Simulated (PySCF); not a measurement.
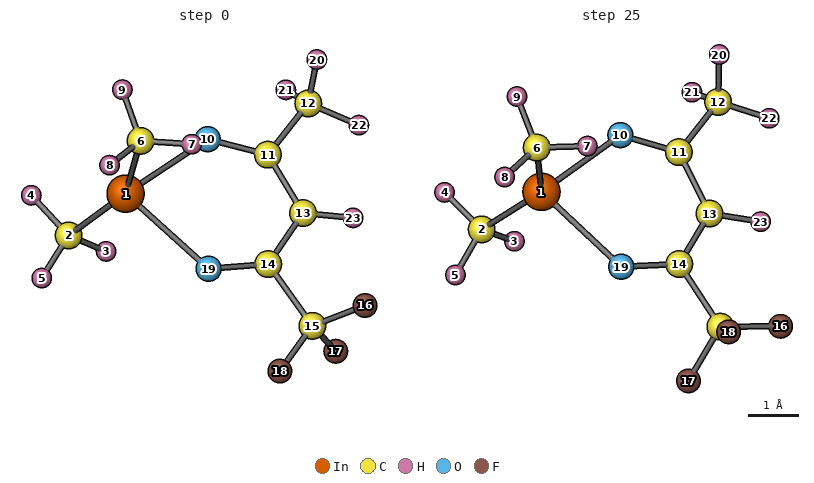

The structure of C7H10F3InO2 before (left) and after (right) a relaxation, at one scale.

The picture is a ball-and-stick view, seen at a tilt.

The start comes from GFN2-xTB. Its atoms were then displaced at random by about 0.03 Å.

Computed with PySCF 2.14.0, density-fitted response routines, PBE0-D3(BJ)/def2-SVP geometry optimisation, gas phase. 

**What changed between the two?**

After 25 geometry steps the energy has fallen by 19.4 kcal/mol. The atom that moves furthest after the best rigid fit is F17 (1.43 Å). Largest moves by element: F 1.43 Å, H 0.38 Å, C 0.26 Å, In 0.20 Å, O 0.18 Å. Some distances before and after: In1–O10 2.336 → 2.209 Å, In1–C2 2.245 → 2.143 Å, C13–H23 1.021 → 1.088 Å, C12–H20 1.044 → 1.100 Å. Among the angles between lasting bonds that change: C2–In1–C6 157.1° → 143.4°, H3–C2–H4 115.7° → 109.1°, C2–In1–O10 96.9° → 103.2°. Among other motions, torsion angles change about C14–C15 by about 65°.

Run time: the PBE0-D3(BJ)/def2-SVP geometry optimisation behind this (23 atoms in its input) took 6.2 min (wall time) on 2 threads of AMD EPYC 9R45, with a peak memory of 1.8 GiB. The host was shared with other jobs, which can slow a run.
